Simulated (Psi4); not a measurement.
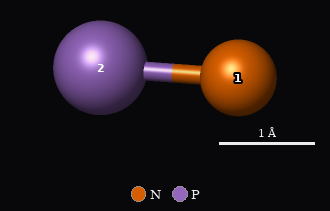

**Figure 1.** The structure (ball-and-stick view, seen at a tilt; atoms are numbered from 1 in the order of the input).

# Excited-state calculation, with input and output: PN

PN (phosphorous nitride), SMILES N#P, computed with TDDFT (wB97X)/def2-TZVP, RKS (Psi4 1.11).

Input file (np.py):
```python
import psi4

psi4.set_memory(1600000000)
psi4.set_num_threads(1)
psi4.core.set_output_file('np.out', False)

m = psi4.geometry("""
0 1
N      0.000000     0.000000     0.000000
P      0.000000     0.000000     1.490866
symmetry c1
""")

options = {'basis': 'def2-TZVP', 'reference': 'rks', 'puream': True, 'scf_type': 'pk', 'dft_radial_points': 99, 'dft_spherical_points': 590, 'save_jk': True}
psi4.set_options(options)

from psi4.driver.procrouting.response.scf_response import tdscf_excitations
e, wfn = psi4.energy("wb97x", return_wfn=True)
states = tdscf_excitations(wfn, states=12, tda=False)
for k, s in enumerate(states, 1):
    print(f"root {k}: {s['EXCITATION ENERGY'] * 27.211386:.4f} eV  f = {s['OSCILLATOR STRENGTH (LEN)']:.4f}  {s['SYMMETRY']}")
print('E =', round(e, 9))
```

Run on 1 thread of Intel Xeon (Granite Rapids), 16 GiB of memory available, shared host.

Command:
```bash
python np.py
```

The program's output:
```
=> Loading Basis Set <=

    Name: DEF2-TZVP
    Role: ORBITAL
    Keyword: BASIS

         ---------------------------------------------------------
                                   SCF
                              RKS Reference
                        1 Threads,   1525 MiB Core
         ---------------------------------------------------------

  ==> Geometry <==

    Molecular point group: c1
    Full point group: C_inf_v

    Geometry (in Angstrom), charge = 0, multiplicity = 1:

       Center              X                  Y                   Z               Mass
    ------------   -----------------  -----------------  -----------------  -----------------
         N            0.000000000000     0.000000000000    -1.026700247492    14.003074004430
         P            0.000000000000     0.000000000000     0.464165752508    30.973761998420

  Running in c1 symmetry.

  Rotational constants: A = ************  B =      0.78649  C =      0.78649 [cm^-1]
  Rotational constants: A = ************  B =  23578.24836  C =  23578.24836 [MHz]
  Nuclear repulsion =   37.269350243650337

  Charge       = 0
  Multiplicity = 1
  Electrons    = 22
  Nalpha       = 11
  Nbeta        = 11

  ==> Algorithm <==

  SCF Algorithm Type is PK.
  DIIS enabled.
  MOM disabled.
  Fractional occupation disabled.
  Guess Type is SAD.
  Energy threshold   = 1.00e-06
  Density threshold  = 1.00e-06
  Integral threshold = 1.00e-12

  ==> Primary Basis <==

  Basis Set: DEF2-TZVP
    Blend: DEF2-TZVP
    Number of shells: 24
    Number of basis functions: 68
    Number of Cartesian functions: 78
    Spherical Harmonics?: true
    Max angular momentum: 3

  ==> DFT Potential <==

   => LibXC <=

    Version 7.1.2

   => Composite Functional: WB97X <=

    wB97X Hyb-GGA Exchange-Correlation Functional

    Deriv               =              1
    GGA                 =           TRUE
    Meta                =          FALSE

    Exchange Hybrid     =           TRUE
    MP2 Hybrid          =          FALSE

   => Exchange-Correlation Functionals <=

    1.0000   wB97X range-separated functional

   => Exact (HF) Exchange <=

    0.8423            HF,LR [omega = 0.3000]
    0.1577               HF

   => LibXC Density Thresholds  <==

    XC_HYB_GGA_XC_WB97X:  1.00E-14

   => Molecular Quadrature <=

    Radial Scheme          =       TREUTLER
    Pruning Scheme         =           NONE
    Nuclear Scheme         =       TREUTLER

    Blocking Scheme        =         OCTREE
    BS radius alpha        =              1
    Pruning alpha          =              1
    Radial Points          =             99
    Spherical Points       =            590
    Total Points           =         110443
    Total Blocks           =            908
    Max Points             =            256
    Max Functions          =             67
    Weights Tolerance      =       1.00E-15

  ==> Integral Setup <==

  Using in-core PK algorithm.
   Calculation information:
      Number of atoms:                   2
      Number of AO shells:              24
      Number of primitives:             47
      Number of atomic orbitals:        78
      Number of basis functions:        68

      Integral cutoff                 1.00e-12
      Number of threads:                 1

  Performing in-core PK
  Using 8259093 doubles for integral storage.
  We computed 43953 shell quartets total.
  Whereas there are 45150 unique shell quartets.

  Computing range-separated integrals for PK
  We computed 43953 wK shell quartets total.
  Whereas there are 45150 wK unique shell quartets.

  ==> DiskJK: Disk-Based J/K Matrices <==

    J tasked:                  Yes
    K tasked:                  Yes
    wK tasked:                 Yes
    Omega:               3.000E-01
    Memory [MiB]:              949
    Schwarz Cutoff:          1E-12

  Cached 100.0% of DFT collocation blocks in 0.190 [GiB].

  Minimum eigenvalue in the overlap matrix is 1.9486749297E-03.
  Reciprocal condition number of the overlap matrix is 4.4087670702E-04.
    Using symmetric orthogonalization.

  ==> Pre-Iterations <==

  SCF Guess: Superposition of Atomic Densities via on-the-fly atomic UHF (no occupation information).

   -------------------------
    Irrep   Nso     Nmo
   -------------------------
     A         68      68
   -------------------------
    Total      68      68
   -------------------------

  ==> Iterations <==

                        Total Energy        Delta E     RMS |[F,P]|

   @RKS iter SAD:  -395.33591201589434   -3.95336e+02   0.00000e+00
   @RKS iter   1:  -395.84519263679067   -5.09281e-01   1.06161e-02 ADIIS/DIIS
   @RKS iter   2:  -395.38002424461115    4.65168e-01   1.66328e-02 ADIIS/DIIS
   @RKS iter   3:  -396.06666509049825   -6.86641e-01   1.23021e-03 ADIIS/DIIS
   @RKS iter   4:  -396.06831962830444   -1.65454e-03   2.70695e-04 ADIIS/DIIS
   @RKS iter   5:  -396.06842590402664   -1.06276e-04   1.10226e-04 ADIIS/DIIS
   @RKS iter   6:  -396.06845463378102   -2.87298e-05   3.11207e-05 DIIS
   @RKS iter   7:  -396.06845728153286   -2.64775e-06   4.83775e-06 DIIS
   @RKS iter   8:  -396.06845741774163   -1.36209e-07   7.91230e-07 DIIS
  Energy and wave function converged.

  ==> Post-Iterations <==

   Electrons on quadrature grid:
      Ntotal   =   22.0000000186 ; deviation = 1.856e-08

    Orbital Energies [Eh]
    ---------------------

    Doubly Occupied:

       1A    -77.096048     2A    -14.428684     3A     -6.690355
       4A     -4.849765     5A     -4.849765     6A     -4.843838
       7A     -0.977793     8A     -0.608087     9A     -0.436240
      10A     -0.436240    11A     -0.432224

    Virtual:

      12A     -0.004601    13A     -0.004601    14A      0.121975
      15A      0.305262    16A      0.305262    17A      0.310828
      18A      0.350200    19A      0.350201    20A      0.387032
      21A      0.469104    22A      0.482556    23A      0.482556
      24A      0.501768    25A      0.501768    26A      0.587763
      27A      0.882155    28A      1.117643    29A      1.117643
      30A      1.257069    31A      1.257069    32A      1.289706
      33A      1.289707    34A      1.347695    35A      1.417255
      36A      1.417255    37A      1.469055    38A      1.469055
      39A      1.555043    40A      1.555043    41A      1.574142
      42A      1.614343    43A      1.614344    44A      1.866054
      45A      1.933534    46A      1.933534    47A      1.951130
      48A      2.196929    49A      2.409548    50A      2.409548
      51A      2.990812    52A      4.007776    53A      4.007776
      54A      4.117737    55A      4.117737    56A      4.307311
      57A      4.307311    58A      4.625792    59A      4.625793
      60A      4.696510    61A      4.990060    62A      4.990060
      63A      5.325990    64A      7.298800    65A      7.298800
      66A      7.784473    67A     14.852659    68A     31.450543

    Final Occupation by Irrep:
              A
    DOCC [    11 ]
    NA   [    11 ]
    NB   [    11 ]

  @RKS Final Energy:  -396.06845741774163

   => Energetics <=

    Nuclear Repulsion Energy =             37.2693502436503366
    One-Electron Energy =                -620.1026443074445069
    Two-Electron Energy =                 209.2596225629353341
    DFT Exchange-Correlation Energy =     -22.4947859168827691
    Empirical Dispersion Energy =           0.0000000000000000
    VV10 Nonlocal Energy =                  0.0000000000000000
    Total Energy =                       -396.0684574177416266

Computation Completed

Properties will be evaluated at   0.000000,   0.000000,   0.000000 [a0]

Properties computed using the SCF density matrix

 Multipole Moments:

 ------------------------------------------------------------------------------------
     Multipole            Electronic (a.u.)      Nuclear  (a.u.)        Total (a.u.)
 ------------------------------------------------------------------------------------

 L = 1.  Multiply by 2.5417464519 to convert [e a0] to [Debye]
 Dipole X            :         -0.0000000            0.0000000           -0.0000000
 Dipole Y            :         -0.0000000            0.0000000           -0.0000000
 Dipole Z            :          1.5923962           -0.4240837            1.1683124
 Magnitude           :                                                    1.1683124

 ------------------------------------------------------------------------------------

	total time  =          3 seconds =       0.05 minutes

******************************************************************************************
**********                               WARNING                                **********
**********       The names of excited state variables changed between 1.5       **********
**********     and 1.6. For a quick solution, remove the symmetry specifier     **********
**********   from the variable name. For full details, see 'Notes on Psivars'   **********
**********                        in the documentation.                         **********
******************************************************************************************

         ---------------------------------------------------------
                         TDSCF excitation energies
         ---------------------------------------------------------

  ==> Options <==

     Residual threshold  : 1.0000e-04
     Initial guess       : denominators
     Reference           : RHF
     Solver type         : RPA (Hamiltonian)

  ==> Requested Excitations <==

      12 singlet states with A symmetry

  ==> Seeking the lowest 12 singlet states with A symmetry

                        Generalized Hamiltonian Solver

  ==> Options <==

    Max number of iterations        = 60
    Eigenvector tolerance           = 1.0000e-04
    Max number of expansion vectors = 2400

  => Iterations <=
                              Max[D[value]]     Max[|R|]   # vectors
  HamiltonianSolver iter   1:   5.08958e-01  1.95487e-01     48
  HamiltonianSolver iter   2:   9.92917e-03  4.49686e-02     72
  HamiltonianSolver iter   3:   1.39887e-04  5.65649e-03     96
  HamiltonianSolver iter   4:   1.22111e-06  5.50008e-04    118
  HamiltonianSolver iter   5:   1.40309e-08  7.09921e-05    136      Converged

******************************************************************************************
**********                               WARNING                                **********
**********  Length-gauge rotatory strengths are **NOT** gauge-origin invariant  **********
******************************************************************************************

                                    Excitation Energy         Total Energy        Oscillator Strength             Rotatory Strength
     #   Sym: GS->ES (Trans)        au              eV              au          au (length)    au (velocity)    au (length)    au (velocity)
    ---- -------------------- --------------- --------------- --------------- --------------- --------------- --------------- ---------------
     1        A->A (1 A)       0.16779         4.56566        -395.90067       0.0000          0.0000          0.0000          0.0000
     2        A->A (1 A)       0.18389         5.00393        -395.88457       0.0000          0.0000         -0.0000          0.0000
     3        A->A (1 A)       0.18389         5.00393        -395.88457       0.0000          0.0000         -0.0000          0.0000
     4        A->A (1 A)       0.18854         5.13040        -395.87992       0.0027          0.0029         -0.0000         -0.0000
     5        A->A (1 A)       0.18854         5.13040        -395.87992       0.0027          0.0029         -0.0000          0.0000
     6        A->A (1 A)       0.29262         7.96253        -395.77584       0.1108          0.0963          0.0000          0.0000
     7        A->A (1 A)       0.33951         9.23849        -395.72895       0.0273          0.0285          0.0000         -0.0000
     8        A->A (1 A)       0.33951         9.23849        -395.72895       0.0273          0.0285         -0.0000         -0.0000
     9        A->A (1 A)       0.38157         10.38310       -395.68689       1.0162          1.0516         -0.0000         -0.0000
     10       A->A (1 A)       0.40093         10.90986       -395.66753       0.1898          0.2059         -0.0000         -0.0000
     11       A->A (1 A)       0.40093         10.90986       -395.66753       0.1898          0.2059         -0.0000         -0.0000
     12       A->A (1 A)       0.50682         13.79124       -395.56164       0.2509          0.2489         -0.0000         -0.0000

Contributing excitations and de-excitations
Only contributions with abs(coeff) > 1.00e-01 will be printed:

Excited State    1 (1 A):   0.16779 au   271.56 nm f = 0.0000
  Sums of squares: Xssq =  1.007742e+00; Yssq =  7.742087e-03; Xssq - Yssq =  1.000000e+00
      9a  ->  13a    -0.705818 (49.818%)
     10a  ->  12a     0.705818 (49.818%)

Excited State    2 (1 A):   0.18389 au   247.77 nm f = 0.0000
  Sums of squares: Xssq =  1.001466e+00; Yssq =  1.465610e-03; Xssq - Yssq =  1.000000e+00
      9a  ->  12a     0.704172 (49.586%)
     10a  ->  13a    -0.704172 (49.586%)

Excited State    3 (1 A):   0.18389 au   247.77 nm f = 0.0000
  Sums of squares: Xssq =  1.001466e+00; Yssq =  1.465578e-03; Xssq - Yssq =  1.000000e+00
      9a  ->  13a     0.704172 (49.586%)
     10a  ->  12a     0.704172 (49.586%)

Excited State    4 (1 A):   0.18854 au   241.67 nm f = 0.0027
  Sums of squares: Xssq =  1.005871e+00; Yssq =  5.870690e-03; Xssq - Yssq =  1.000000e+00
     11a  ->  12a     0.996007 (99.203%)

Excited State    5 (1 A):   0.18854 au   241.67 nm f = 0.0027
  Sums of squares: Xssq =  1.005871e+00; Yssq =  5.870690e-03; Xssq - Yssq =  1.000000e+00
     11a  ->  13a     0.996007 (99.203%)

Excited State    6 (1 A):   0.29262 au   155.71 nm f = 0.1108
  Sums of squares: Xssq =  1.033566e+00; Yssq =  3.356590e-02; Xssq - Yssq =  1.000000e+00
      9a  ->  12a    -0.586218 (34.365%)
     10a  ->  13a    -0.586218 (34.365%)
     11a  ->  14a    -0.550770 (30.335%)
     11a  ->  20a     0.136184 ( 1.855%)
      9a  <-  12a     0.111093 ( 1.234%)
     10a  <-  13a     0.111093 ( 1.234%)

Excited State    7 (1 A):   0.33951 au   134.20 nm f = 0.0273
  Sums of squares: Xssq =  1.001813e+00; Yssq =  1.812513e-03; Xssq - Yssq =  1.000000e+00
      8a  ->  12a    -0.189587 ( 3.594%)
      9a  ->  14a    -0.968072 (93.716%)
      9a  ->  17a    -0.117457 ( 1.380%)

Excited State    8 (1 A):   0.33951 au   134.20 nm f = 0.0273
  Sums of squares: Xssq =  1.001813e+00; Yssq =  1.812513e-03; Xssq - Yssq =  1.000000e+00
      8a  ->  13a    -0.189587 ( 3.594%)
     10a  ->  14a    -0.968072 (93.716%)
     10a  ->  17a    -0.117457 ( 1.380%)

Excited State    9 (1 A):   0.38157 au   119.41 nm f = 1.0162
  Sums of squares: Xssq =  1.037818e+00; Yssq =  3.781807e-02; Xssq - Yssq =  1.000000e+00
      8a  ->  17a    -0.119435 ( 1.426%)
      9a  ->  12a     0.384712 (14.800%)
     10a  ->  13a     0.384712 (14.800%)
     11a  ->  14a    -0.821561 (67.496%)
     11a  ->  20a    -0.163252 ( 2.665%)
      9a  <-  12a    -0.120665 ( 1.456%)
     10a  <-  13a    -0.120665 ( 1.456%)

Excited State   10 (1 A):   0.40093 au   113.64 nm f = 0.1898
  Sums of squares: Xssq =  1.007452e+00; Yssq =  7.451872e-03; Xssq - Yssq =  1.000000e+00
      8a  ->  13a     0.952429 (90.712%)
      9a  ->  18a     0.179068 ( 3.207%)
     10a  ->  14a    -0.172258 ( 2.967%)
     10a  ->  19a     0.179067 ( 3.206%)

Excited State   11 (1 A):   0.40093 au   113.64 nm f = 0.1898
  Sums of squares: Xssq =  1.007452e+00; Yssq =  7.451872e-03; Xssq - Yssq =  1.000000e+00
      8a  ->  12a    -0.952429 (90.712%)
      9a  ->  14a     0.172258 ( 2.967%)
      9a  ->  19a     0.179067 ( 3.206%)
     10a  ->  18a    -0.179068 ( 3.207%)

Excited State   12 (1 A):   0.50682 au   89.90 nm f = 0.2509
  Sums of squares: Xssq =  1.001925e+00; Yssq =  1.924634e-03; Xssq - Yssq =  1.000000e+00
      8a  ->  14a    -0.830396 (68.956%)
      9a  ->  16a    -0.217728 ( 4.741%)
     10a  ->  15a    -0.217728 ( 4.741%)
     11a  ->  17a    -0.444067 (19.720%)

******************************************************************************************
**********                               WARNING                                **********
**********       The names of excited state variables changed between 1.5       **********
**********     and 1.6. For a quick solution, remove the symmetry specifier     **********
**********   from the variable name. For full details, see 'Notes on Psivars'   **********
**********                        in the documentation.                         **********
******************************************************************************************
```

Standard output:
```
root 1: 4.5657 eV  f = 0.0000  A
root 2: 5.0039 eV  f = 0.0000  A
root 3: 5.0039 eV  f = 0.0000  A
root 4: 5.1304 eV  f = 0.0027  A
root 5: 5.1304 eV  f = 0.0027  A
root 6: 7.9625 eV  f = 0.1108  A
root 7: 9.2385 eV  f = 0.0273  A
root 8: 9.2385 eV  f = 0.0273  A
root 9: 10.3831 eV  f = 1.0162  A
root 10: 10.9099 eV  f = 0.1898  A
root 11: 10.9099 eV  f = 0.1898  A
root 12: 13.7912 eV  f = 0.2509  A
E = -396.068457418
```

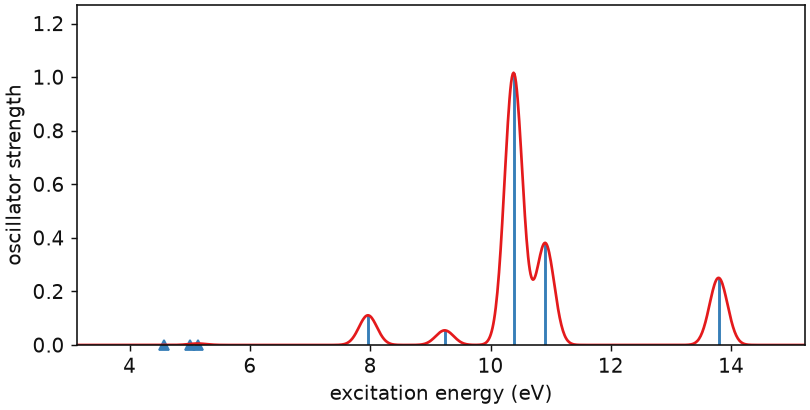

**Figure 2.** Computed excitations as sticks (degenerate states added up, dark ones marked on the axis), with a Gaussian envelope of 0.35 eV full width at half maximum, scaled to the tallest. Of the 12 states the lowest lies at 4.57 eV (f = 0.000); the strongest line is at 10.38 eV, or 119 nm (f = 1.016).

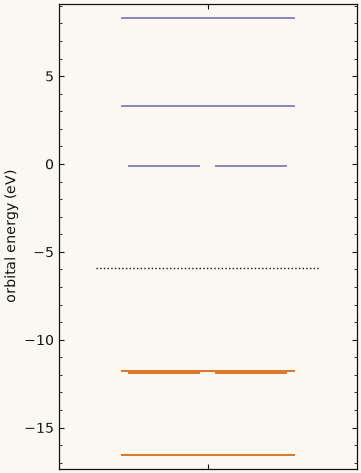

**Figure 3.** Orbital energies near the frontier; the dotted line parts filled from empty levels, and levels within 0.02 eV of each other stand side by side. Highest filled −11.76 eV, lowest empty −0.13 eV, 11.63 eV apart.

Results in brief:

```json
{"quantity": "outcome", "value": "converged"}
{"quantity": "total energy", "value": "−396.068457 hartree"}
{"quantity": "basis functions", "value": "68"}
{"quantity": "HOMO", "value": "−11.76 eV"}
{"quantity": "LUMO", "value": "−0.13 eV"}
{"quantity": "dipole moment", "value": "2.97 D"}
{"quantity": "lowest excitation", "value": "4.57 eV"}
{"quantity": "wall time", "value": "22 s"}
{"quantity": "peak memory", "value": "0.49 GiB"}
```
